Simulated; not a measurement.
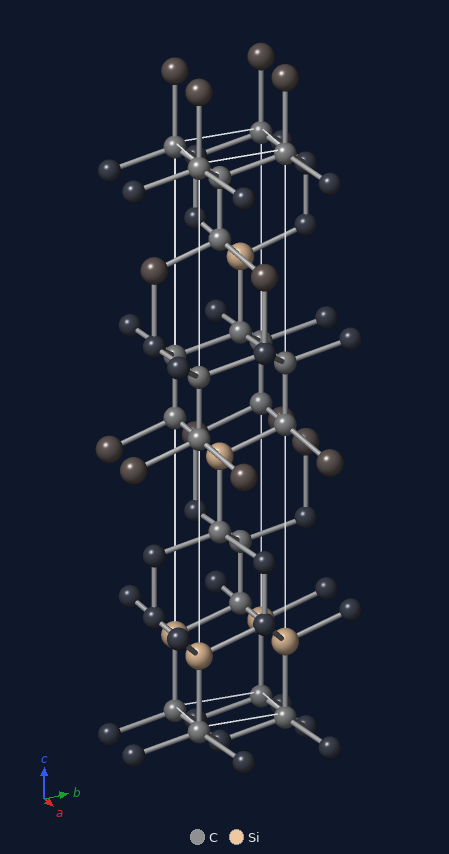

A ball-and-stick rendering, viewed slightly off an axis. The parallelepiped is the conventional unit cell. The first bonded neighbours in the surrounding cells are also shown, in fainter colours.

SiC$_{3}$, space group R3m (No. 160), a = 2.831 Å, b = 2.831 Å, c = 14.010 Å, α = 90.00°, β = 90.00°, γ = 120.00°. The initial geometry was a structure type filled with these elements by a generator (whether the compound takes this form wasn't checked). Earlier steps of the study, as a rule a relaxation of our own, may have changed the cell and positions, so they can lie some per cent off the listed ones. It went into a calculation with the program.

This one geometry was computed with an electronic-structure code (DFT, plane waves, PAW) at four levels of theory: PBE0, r2SCAN, PBE and HSE06. It was relaxed beforehand with r2SCAN.

Q: Which level gives the highest pressure at this volume, and what does that say about its equilibrium volume?

A: Highest: PBE (3.3 GPa), which points to the largest equilibrium volume. Lowest, with the smallest volume: PBE0 (-3.5 GPa) and HSE06 (-3.3 GPa). Levels within 0.5 GPa of each other can't be told apart.

Q: How does the band gap change with the level of theory?

A: PBE: a gap of 1.59 eV, indirect; r2SCAN: a gap of 1.84 eV, indirect; HSE06: a gap of 2.49 eV, indirect; PBE0: a gap of 3.22 eV, indirect.

Q: Collect the results in a table.

A:
| level | cutoff (eV) | k-mesh of the run's cell | gap (eV) | pressure (GPa) |
| --- | --- | --- | --- | --- |
| PBE0 | 420 | 8×8×8 | 3.22 | -3.5 |
| r2SCAN | 500 | 10×10×10 | 1.84 | 0.0 |
| PBE | 420 | 10×10×10 | 1.59 | 3.3 |
| HSE06 | 420 | 8×8×8 | 2.49 | -3.3 |

Gaps are taken on the k-mesh, the band path or extra points of each run.

Wall times with 4 atoms in the input: PBE band structure, 4.1 s; r2SCAN single point, 7.9 s; PBE0 single point, 2.6 min; HSE06 single point, 2.6 min. They ran on 2 threads of Arm Neoverse V1. Launch command: `dft run input.yaml --threads 2 --pin off --max-ram 2211MiB --backend cpu --events-out ev --progress --plain --runs-dir out`. The times give a sense of scale, and aren't a controlled comparison. The hosts were shared, so the times are rough. The program was a development build.
